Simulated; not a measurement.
**Wannier-function calculation, with input and output: SnTe**

SnTe (Pm-3m, 2 atoms in the cell), computed with maximally localised Wannier functions of r2SCAN bands, plane waves, PAW, no spin polarisation.

The structure was built on a prototype by a generator. The geometry comes from this level: r2SCAN. It belongs to a series of runs on one base structure; here: anion s p.

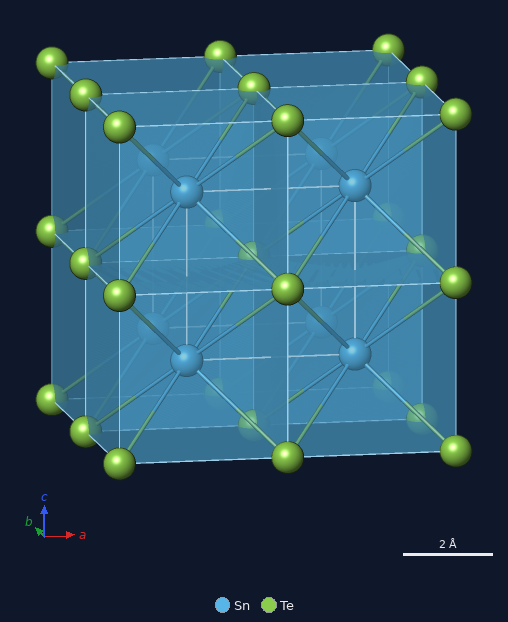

**Figure 1.** The structure (polyhedral view of the cell of the calculation, seen slightly off an axis; polyhedra are completed across the faces of the cell).

**Key numbers**

```tsv
quantity	value
outcome	converged
space group (tolerance 0.01 Å)	Pm-3m (221)
electrons treated	30
free energy	−13033.3701 eV
total spread of the Wannier functions	17.014 Å²
Fermi energy	10.028 eV
band gap	none (metallic)
hardware	4 threads of Intel Xeon @ 2.50GHz (Skylake/Cascade Lake), 189 GiB of memory available, shared host
wall time	13 s (CPU time 18 s)
peak memory	0.45 GiB
```

**Notes**

Warnings of the run: the eigensolver left some states unconverged.

**The input**
```yaml
crystal:
  lattice:
    - [3.8918236295, 0.0, 0.0]
    - [0.0, 3.8918236295, 0.0]
    - [0.0, 0.0, 3.8918236295]
  atoms:
    - { symbol: Sn, position: [0.0, 0.0, 0.0] }
    - { symbol: Te, position: [0.5, 0.5, 0.5] }
kpoints:
  mp_grid: { grid: [6, 6, 6] }
  band_path:
    path:
      - [[0.0, 0.0, 0.0], [4.203085007558e-53, 0.5, -2.061940330681e-36], [0.5, 0.5, -4.123880661361e-36], [0.0, 0.0, 0.0], [0.5, 0.5, 0.5], [4.203085007558e-53, 0.5, -2.061940330681e-36]]
      - [[0.5, 0.5, 0.5], [0.5, 0.5, -4.123880661361e-36]]
    npoints: 10
hamiltonian:
  xc: r2scan
scf:
  occupations: { method: fermi_dirac, width: 0.02 }
  n_extra_bands: 6
output:
  forces: false
  stress: false
  eigenvalues: true
  wannier:
    kmesh: [4, 4, 4]
    projections: [{ species: Te, l: s, shell: 5 }, { species: Te, l: p, shell: 5 }]
    minimise: true
    write_hr: true
    conv_tol: 1.0e-08
    max_iter: 3000
```

**File wannier.win**
```
! dft wannier90 interface
! projections by site (counted from 0) and shell: 1 5S, 1 5P
! states of the run's bands (counted from 1): 11-11, 13-15
! their least projectability: 0.2865
num_bands = 4
num_wann  = 4
num_iter  = 2000
conv_tol = 1e-8
conv_window = 5
guiding_centres = true
write_hr = true

begin unit_cell_cart
Ang
             3.8918236295                      0.0                      0.0
                      0.0             3.8918236295                      0.0
                      0.0                      0.0             3.8918236295
end unit_cell_cart

begin atoms_frac
Sn                       0.0                      0.0                      0.0
Te                       0.5                      0.5                      0.5
end atoms_frac

mp_grid = 4 4 4
```

Command:
```bash
dft run input.yaml --threads 4 --pin off --max-ram 3686MiB --backend cpu --events-out ev --progress --plain --runs-dir out
```

**Output**
```
scf.n_extra_bands = 6 over 15 filled bands (N_el = 30.0): the run solves 21 bands
Engine: dft, x86_64-unknown-linux-gnu
Pseudopotentials: kind: paw
Pseudopotential: Sn, paw, valence charge 14, recommended cutoff 500 eV (meta_gga), Sn.paw
Pseudopotential: Te, paw, valence charge 16, recommended cutoff 500 eV (meta_gga), Te.paw
Functional definition: r2SCAN
  parameter k0 = 0.174
  parameter k1 = 0.065
  parameter a1 = 4.9479
  exchange = r2scan_x(k0 = k0, k1 = k1, a1 = a1)
  correlation = r2scan_c
Crystal: 2 atoms, lattice volume = 58.947 Å³
Basis set: ecut = 500 eV, 1503 PW (Γ), exchange–correlation on 120×120×120 points (64 copies of the dense FFT grid, shifted against one another)
Bands: 21, of which v1, the nominal top of the filled ones, is band 15 counted from 1 (14 counted from 0)
Symmetry: 48 space group operations
Space group: Pm-3m (ITA 221), of the structure as read, at distance tolerance 3.9e-5 Å
k-points: 20 of 216
Non-local potential: Sn, projectors of the file, l = 0: 2, l = 1: 2, l = 2: 2, l = 3: 2
Non-local potential: Te, projectors of the file, l = 0: 2, l = 1: 2, l = 2: 2, l = 3: 2
PAW form: soft (Blöchl's): semilocal exchange-correlation on the pseudo side does not see the compensation charge
PAW frozen core: Sn, regenerated for the run's functional (the file was generated under x = pbe(κ = 0.804, μ = 0.2195149727645171), c = pbe(β = 0.06672455060314922))
PAW frozen core: Te, regenerated for the run's functional (the file was generated under x = pbe(κ = 0.804, μ = 0.2195149727645171), c = pbe(β = 0.06672455060314922))
PAW one-centre angular grid: Sn, 590 points (default); XC on 249 of its mesh's 2787 points in the sphere
PAW one-centre angular grid: Te, 590 points (default); XC on 160 Gauss nodes
Initial density: superposition of atomic densities (neutral atoms: chi_scale 0, normalization atom), corrected by the library's trained network
Initial wavefunctions: pseudopotential atomic-orbital guess
Functional: x = r2scan, c = r2scan; τ floored in thin density (d = 2e-4 eV/Å³)
SCF iter   1: F=—  HF=-13033.355258 eV  |F-HF|=—  |Δ(HF+E_count)|=         —  Δρ=3.86e-3  dr2=1.22e-2  dr2_τ=6.67e-4  ethr=1.77e-3  ⟨swp⟩=7.6  Hψ=2346  notcnv=0
preconditioner: auto → Resta (q_TF=auto, 2.438 Å⁻¹)  ε∞=3.0  [insulator: Δε(μ)=0.286 eV  Ē_g=10.818 eV  σ=0.020 eV  W_gap=0.71  n_scr=18 (ndim 8)  ℏωp=15.3 eV  f_vac=0.000  D(μ)=1.77/eV (n_scr^D=18)  ε∞_Penn≈3.0]
SCF iter   2: F=—  HF=-13033.369291 eV  |F-HF|=—  |Δ(HF+E_count)|=   1.40e-2  Δρ=1.95e-3  dr2=2.99e-3  dr2_τ=3.97e-5  ethr=4.06e-5  ⟨swp⟩=3.4  Hψ=886  notcnv=0  defer=26
SCF iter   3: F=—  HF=-13033.370012 eV  |F-HF|=—  |Δ(HF+E_count)|=   7.21e-4  Δρ=4.77e-4  dr2=1.23e-4  dr2_τ=7.22e-6  ethr=9.97e-6  ⟨swp⟩=2.2  Hψ=584  notcnv=0  defer=26
SCF iter   4: F=—  HF=-13033.370036 eV  |F-HF|=—  |Δ(HF+E_count)|=   2.39e-5  Δρ=2.00e-4  dr2=1.86e-5  dr2_τ=2.77e-7  ethr=4.09e-7  ⟨swp⟩=2.0  Hψ=574  notcnv=0  defer=26
SCF iter   5: F=—  HF=-13033.370055 eV  |F-HF|=—  |Δ(HF+E_count)|=   1.90e-5  Δρ=9.43e-5  dr2=4.60e-6  dr2_τ=6.14e-8  ethr=6.18e-8  ⟨swp⟩=3.0  Hψ=705  notcnv=0  defer=26
SCF iter   6: F=—  HF=-13033.370058 eV  |F-HF|=—  |Δ(HF+E_count)|=   3.02e-6  Δρ=3.07e-5  dr2=7.01e-7  dr2_τ=5.76e-9  ethr=1.53e-8  ⟨swp⟩=2.3  Hψ=688  notcnv=0  defer=26
SCF iter   7: F=-13033.370058 eV  HF=-13033.370058 eV  |F-HF|=1.14e-9  |Δ(HF+E_count)|=   3.71e-7  Δρ=3.51e-6  dr2=1.08e-8  dr2_τ=3.20e-10  ethr=3.33e-10  ⟨swp⟩=5.2  Hψ=1761  notcnv=0
SCF 1 converged in 7 iterations: F = -13033.370058 eV  dr2 = 1.08e-8
  greatest PAW one-centre occupation: 0.997 electrons in one spin orbital (limit 2), on the Te atom at site 1 (counted from 0), in its partial waves of l = 2
```

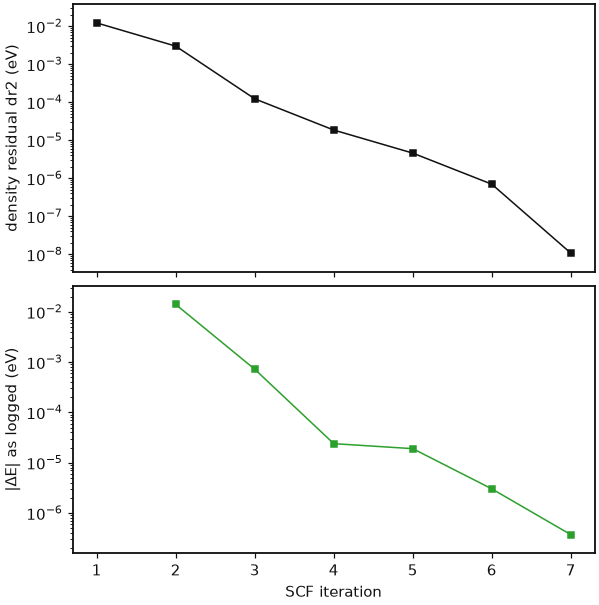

**Figure 2.** Convergence of the self-consistent field: density residual dr2 and size of the energy change against the SCF iteration. The residual falls at every step.

```
NSCF: frozen V_eff on 62 k-points
NSCF: frozen V_eff on 13 k-points
the Wannier pass solved 13 of the 64 points of its mesh, and has the states at the others by symmetry: states obtained by the crystal's operations at points that were solved too leave a residual of 3.07e-13 eV (read by the count's bands and the next), within 4.17e-6 eV
SCF converged after 7 iterations
Free energy (F): -13033.370058 eV
Harris-Foulkes:  -13033.370058 eV  (|F-HF|=1.14e-9)
Internal energy: -13033.367757 eV  (E = F + TS)
E sigma→0 (E₀):  -13033.368908 eV
Entropy (-TS):   -0.002301 eV (-1.150 meV/atom)
Fermi energy:    10.027838 eV
--- Per-component energies (eV) ---
  E_band       = -349.014149
  E_kinetic    = 364.796406
  E_local      = -1953.833965  (includes V_loc(G=0)·N_el)
  E_nonlocal   = -343.901055
  E_hartree    = 1267.996318
  E_xc         = -490.583493
  E_vxc        = -216.544863  (∫ρ·V_xc dr)
  E_paw        = -8841.690927  (= ΣΔE_a)
  E_vpaw       = -748.861416  (= ΣTr[D̂ρ^β])
  E_aug_tail   = -0.000036  (compensation charges beyond the density's cutoff)
  E_vtau       = 13.337191  (kinetic-family band-sum trace: ∫τ·v_τ [+ j·A + Jᵃ·Aᵃ] dr)
  E_ewald      = -3037.171181
  E_core_change = 1.020175  (= ΣΔE_core)
  E_smearing   = -0.002301  (= −TS)
  E_closure    = 0.000000  (closes the sum)
  Σ components = -13033.370058   (vs F -13033.370058, Δ=0.00e0)
--- Band table (eV; the first three rows and the last of 20) ---
  k-point 0: bands = ["-27.4030", "-27.4030", "-27.3982", "-27.3982", "-27.3982", "-12.4643", "-12.4643", "-12.4224", "-12.4224", "-12.4224", "-2.8999", "4.6886", "8.0654", "8.0654", "8.0654", "14.0210", "14.0210", "15.6809", "15.6809", "15.6809", "21.4872"]
  k-point 1: bands = ["-27.4030", "-27.4014", "-27.3986", "-27.3986", "-27.3982", "-12.4639", "-12.4558", "-12.4254", "-12.4254", "-12.4222", "-2.6700", "3.8685", "8.2178", "8.3324", "8.3324", "14.2059", "14.2695", "14.8467", "14.8467", "15.7723", "20.4838"]
  k-point 2: bands = ["-27.4029", "-27.3994", "-27.3994", "-27.3983", "-27.3981", "-12.4633", "-12.4389", "-12.4313", "-12.4313", "-12.4219", "-2.0661", "2.3099", "8.9344", "9.0506", "9.0506", "12.1561", "13.2026", "13.2026", "15.0054", "18.2081", "19.1365"]
  k-point 19: bands = ["-27.4013", "-27.4013", "-27.4013", "-27.3933", "-27.3933", "-12.4466", "-12.4466", "-12.4466", "-12.4106", "-12.4106", "-0.1697", "4.5665", "6.9508", "6.9508", "6.9508", "8.6868", "8.6868", "8.6868", "25.0536", "25.0536", "25.0536"]
Wannier search: line search 1 of at most 3000: gauge-dependent spread (as the search counts it) 2.5285360 Å², largest recent change 2.6e-1 Å² and fall left 2.3e-4 Å² against conv_tol 1.0e-8 Å², 0 stops escaped
```

**File wannier.spreads.toml**
```
omega_i_ang2 = 14.904864378319395
omega_d_ang2 = 0.05352383029108341
omega_od_ang2 = 2.0551315896768307
omega_total_ang2 = 17.01351979828731
least_projectability = 0.2864563283783925
b_vectors_match_mmn = true
n_iter = 37
converged = true
rejected_fitted_steps = 0

[[wannier]]
r = [1.6133916528803547, 1.6135970303830338, 1.613694515068792]
spread = 3.8162240339803617

[[wannier]]
r = [2.4372848198092263, 1.8747425849133075, 1.8747214934212866]
spread = 4.398715335869964

[[wannier]]
r = [1.8748416540401454, 2.437199043229733, 1.8748204297055417]
spread = 4.399236661052218

[[wannier]]
r = [1.8748941523555382, 1.8748870027572728, 2.437191499132387]
spread = 4.399343767384774

[[curvature_check]]
after_line_search = 8
omega_tilde_before_ang2 = 2.5282450171934827
krylov_steps = 27
lowest_ritz_value_ang2 = -1.3442684088225756
residual_ang2 = 1.0511640649070877e-8
settled = true
first_negative_step = 3
curvature_along_ang2 = -1.344268408842575
angle_rad = 0.9390230386271429
omega_tilde_after_ang2 = 2.144973493786003
outcome = "escaped"

[[curvature_check]]
after_line_search = 37
omega_tilde_before_ang2 = 2.108655419967914
krylov_steps = 31
lowest_ritz_value_ang2 = 0.03816675868918859
residual_ang2 = 3.850597529426664e-10
settled = true
outcome = "no-negative-curvature"
```

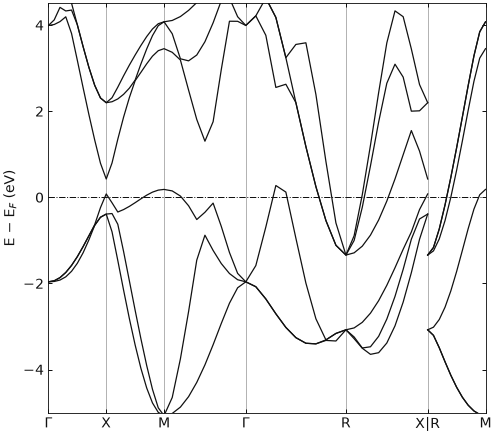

**Figure 3.** Band structure along Γ–X–M–Γ–R–X|R–M, with energies from the Fermi level. Bands cross the Fermi level: a metal at this level of theory.
